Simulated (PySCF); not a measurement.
## Spin–spin coupling calculation, with input and output: C8H6FO (charge +1)

The run: spin–spin coupling calculation of C8H6FO, charge +1, SMILES Cc1cc(C#[O+])ccc1F. Method and program: mPW1PW91/pcSseg-0 indirect spin-spin coupling, non-relativistic, IEF-PCM chloroform (PySCF 2.14.0).

The geometry comes from this level: GFN2-xTB. It belongs to a series of runs on one base structure; here: solvent chloroform; mPW1PW91/pcSseg-0. Figures and captions count atoms from 1; the log counts them from 0 in places.

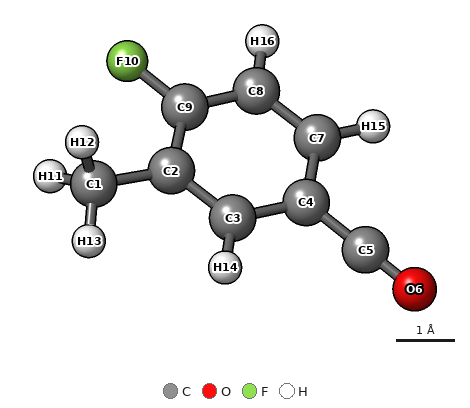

**Figure 1.** The structure (ball-and-stick view, seen at a tilt; atoms are numbered from 1 in the order of the input). Bond lengths as drawn: C–C 1.35 to 1.49 Å, C–F 1.31 Å, C–H 1.08 to 1.09 Å and C–O 1.13 Å.

Input:
```
{"job": {"kind": "j", "xc": "mPW1PW91", "basis": "pcSseg-0", "solvent": "chloroform"}, "charge": 1, "multiplicity": 1}
C     -2.380556    -0.316386    -0.061623
C     -0.922510    -0.027658    -0.021216
C      0.032997    -1.016183    -0.109375
C      1.419158    -0.692890    -0.054100
C      2.337707    -1.685358    -0.134952
O      3.096914    -2.514573    -0.200008
C      1.838969     0.659483     0.085649
C      0.886179     1.641111     0.169774
C     -0.466206     1.299830     0.118499
F     -1.358897     2.261764     0.200620
H     -2.891317     0.391609    -0.712270
H     -2.808465    -0.197534     0.934609
H     -2.575551    -1.327964    -0.403308
H     -0.266742    -2.047121    -0.220932
H      2.889311     0.900635     0.123452
H      1.161408     2.680180     0.273770
```

The first line tells a small driver script what to run in PySCF; the rest is the geometry in Å.

Hardware: 1 CPU thread, shared host.

Launched with:
```bash
OMP_NUM_THREADS=1 python <driver script> task.json out
```

Log:
```
coarse grid: 14584 points
cycle   1  E = -482.0388520575  dE =  2.218e+00  |g| = 7.533e-01  |ddm| = 4.719e+00
cycle   2  E = -481.6763572079  dE =  3.625e-01  |g| = 1.626e+00  |ddm| = 2.015e+00
cycle   3  E = -482.1619645845  dE = -4.856e-01  |g| = 2.247e-01  |ddm| = 1.154e+00
cycle   4  E = -482.1719568109  dE = -9.992e-03  |g| = 4.518e-02  |ddm| = 2.233e-01
cycle   5  E = -482.1722573920  dE = -3.006e-04  |g| = 2.014e-02  |ddm| = 5.686e-02
cycle   6  E = -482.1723503106  dE = -9.292e-05  |g| = 3.911e-03  |ddm| = 2.778e-02
cycle   7  E = -482.1723542117  dE = -3.901e-06  |g| = 1.068e-03  |ddm| = 6.758e-03
final grid: 144712 points
cycle   8  E = -482.0880799254  dE = -2.647e-05  |g| = 4.682e-03  |ddm| = 3.496e-02
cycle   9  E = -482.0880739902  dE =  5.935e-06  |g| = 7.454e-03  |ddm| = 1.056e-02
cycle  10  E = -482.0880841661  dE = -1.018e-05  |g| = 1.620e-03  |ddm| = 6.069e-03
cycle  11  E = -482.0880846331  dE = -4.671e-07  |g| = 2.804e-04  |ddm| = 1.510e-03
cycle  12  E = -482.0880846507  dE = -1.752e-08  |g| = 7.479e-05  |ddm| = 4.172e-04
cycle  13  E = -482.0880846519  dE = -1.205e-09  |g| = 3.557e-05  |ddm| = 1.183e-04
cycle  14  E = -482.0880846522  dE = -3.333e-10  |g| = 4.916e-06  |ddm| = 4.156e-05
```

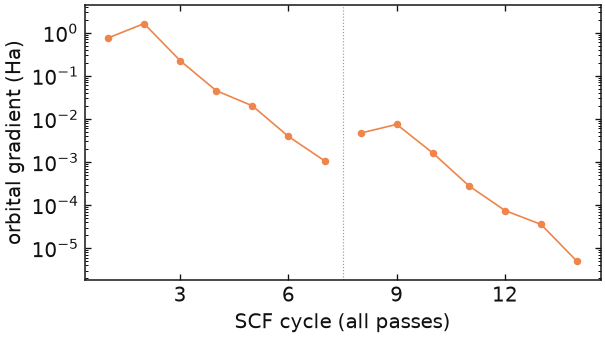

**Figure 2.** Convergence of the self-consistent field: orbital gradient against the SCF cycle. The dotted line marks the change from a coarse to the final integration grid. The first 7 cycles use a coarse grid, the final grid takes over at cycle 8, and the field converges after 14 cycles in all.

```
converged SCF energy = -482.0880846522

Indirect spin-spin couplings (Hz)
  i      j    bonds     total        FC       PSO       DSO        SD
  0 C    9 F    3      4.064     6.060    -2.156     0.081     0.078
  0 C   10 H    1    141.009   138.828     1.351     0.831         -
  0 C   11 H    1    138.512   136.293     1.406     0.813         -
  0 C   12 H    1    144.885   142.763     1.331     0.792         -
  0 C   13 H    3      5.153     5.171    -0.087     0.069         -
  0 C   14 H    5      0.240     0.414     0.138    -0.312         -
  0 C   15 H    4      0.536     0.712     0.156    -0.332         -
  1 C    9 F    2     59.345    74.721   -19.061     0.023     3.662
  1 C   10 H    2    -11.461   -11.379    -0.119     0.037         -
  1 C   11 H    2    -13.225   -13.316     0.045     0.046         -
  1 C   12 H    2     -8.150    -7.833    -0.302    -0.014         -
  1 C   13 H    2     -6.919    -5.577    -1.182    -0.160         -
  1 C   14 H    4     -2.164    -1.908     0.101    -0.357         -
  1 C   15 H    3      4.128     4.417     0.135    -0.424         -
  2 C    9 F    3     15.028     3.674     8.998    -0.306     2.662
  2 C   10 H    3      8.715     8.969     0.063    -0.317         -
  2 C   11 H    3      6.566     6.795    -0.034    -0.196         -
  2 C   12 H    3      7.711     7.897    -0.355     0.168         -
  2 C   13 H    1    193.334   192.388    -0.090     1.036         -
  2 C   14 H    3      5.079     5.587    -0.072    -0.436         -
  2 C   15 H    4     -1.543    -1.288     0.137    -0.393         -
  3 C    9 F    4      9.485     3.849     1.162    -0.223     4.697
  3 C   10 H    4     -0.634    -0.484     0.080    -0.230         -
  3 C   11 H    4     -2.606    -2.480     0.067    -0.194         -
  3 C   13 H    2     -4.054    -3.207    -0.718    -0.129         -
  3 C   14 H    2     -4.187    -3.306    -0.715    -0.166         -
  3 C   15 H    3     10.786    11.125     0.057    -0.395         -
  4 C    9 F    5      2.240     0.466    -1.016    -0.196     2.987
  4 C   10 H    5      0.448     0.532     0.090    -0.174         -
  4 C   11 H    5      0.539     0.595     0.082    -0.139         -
  4 C   13 H    3      5.081     4.975    -0.139     0.245         -
  4 C   14 H    3      4.928     4.848    -0.131     0.211         -
  4 C   15 H    4      0.845     0.899     0.193    -0.248         -
  5 O    9 F    6    -10.898    -5.849     1.280     0.114    -6.443
  5 O   10 H    6      0.216     0.147    -0.036     0.105         -
  5 O   11 H    6      0.369     0.312    -0.036     0.092         -
  5 O   13 H    4      0.877     0.500     0.325     0.052         -
  5 O   14 H    4      0.996     0.609     0.321     0.065         -
  5 O   15 H    5     -0.425    -0.450    -0.115     0.141         -
  6 C    9 F    3     16.399     7.913     8.154    -0.305     0.637
  6 C   10 H    5      1.427     1.619     0.044    -0.236         -
  6 C   11 H    5      2.762     2.940     0.040    -0.218         -
  6 C   13 H    3      5.342     5.857    -0.079    -0.436         -
  6 C   14 H    1    198.188   197.315    -0.081     0.955         -
  6 C   15 H    2     -5.960    -4.495    -1.167    -0.298         -
  7 C    9 F    2     68.018    82.300   -18.323    -0.044     4.085
  7 C   10 H    4     -1.642    -1.502     0.102    -0.242         -
  7 C   11 H    4     -2.733    -2.585     0.087    -0.236         -
  7 C   13 H    4     -1.760    -1.498     0.128    -0.390         -
  7 C   14 H    2     -6.874    -5.510    -1.080    -0.284         -
  7 C   15 H    1    194.943   193.556     0.350     1.037         -
  8 C    9 F    1   -530.311  -473.479   -51.481     1.178    -6.529
  8 C   10 H    3      5.220     5.386    -0.290     0.124         -
  8 C   11 H    3      4.856     4.983    -0.146     0.019         -
  8 C   12 H    3      7.291     7.456     0.174    -0.339         -
  8 C   13 H    3     10.104    10.364     0.099    -0.360         -
  8 C   14 H    3     11.391    11.676     0.081    -0.366         -
  8 C   15 H    2    -10.004    -8.916    -0.981    -0.108         -
  9 F   10 H    4      4.306     4.930    -1.617     1.018    -0.025
  9 F   11 H    4      4.084     4.857    -0.900     0.275    -0.148
  9 F   12 H    4      4.305     5.712    -0.031    -1.301    -0.075
  9 F   13 H    4      4.238     4.569     1.309    -1.374    -0.266
  9 F   14 H    4      3.763     3.863     1.346    -1.275    -0.171
  9 F   15 H    3      5.107     9.644    -3.928     0.128    -0.737
 10 H   11 H    2    -18.064   -17.092     1.026    -1.997         -
 10 H   12 H    2    -14.231   -12.917     1.005    -2.320         -
 10 H   13 H    4     -1.600    -0.925     0.490    -1.165         -
 10 H   14 H    6     -1.144    -0.499     0.464    -1.108         -
 10 H   15 H    5     -0.337     0.305     0.398    -1.040         -
 11 H   12 H    2    -15.650   -14.405     1.035    -2.281         -
 11 H   13 H    4     -2.054    -1.673     0.230    -0.612         -
 11 H   14 H    6     -1.518    -0.899     0.449    -1.068         -
 11 H   15 H    5     -0.203     0.448     0.419    -1.070         -
 12 H   13 H    4      0.470    -0.501    -0.812     1.784         -
 12 H   14 H    6     -0.714    -0.083     0.484    -1.114         -
 12 H   15 H    5     -0.315     0.473     0.575    -1.364         -
 13 H   14 H    4      0.426     1.466     0.746    -1.785         -
 13 H   15 H    5     -0.709     0.318     0.741    -1.768         -
 14 H   15 H    3      6.740     7.060    -0.049    -0.271         -
```

Key numbers:

```json
{"quantity": "outcome", "value": "converged"}
{"quantity": "total energy", "value": "−482.088085 hartree"}
{"quantity": "HOMO", "value": "−9.62 eV"}
{"quantity": "LUMO", "value": "−4.74 eV"}
{"quantity": "wall time", "value": "15 s"}
{"quantity": "peak memory", "value": "0.73 GiB"}
```

Remarks:

Settings chosen away from the usual ones: solvent chloroform; mPW1PW91/pcSseg-0.

Hardware: one thread of Arm Neoverse V2. The machine was shared with other jobs.
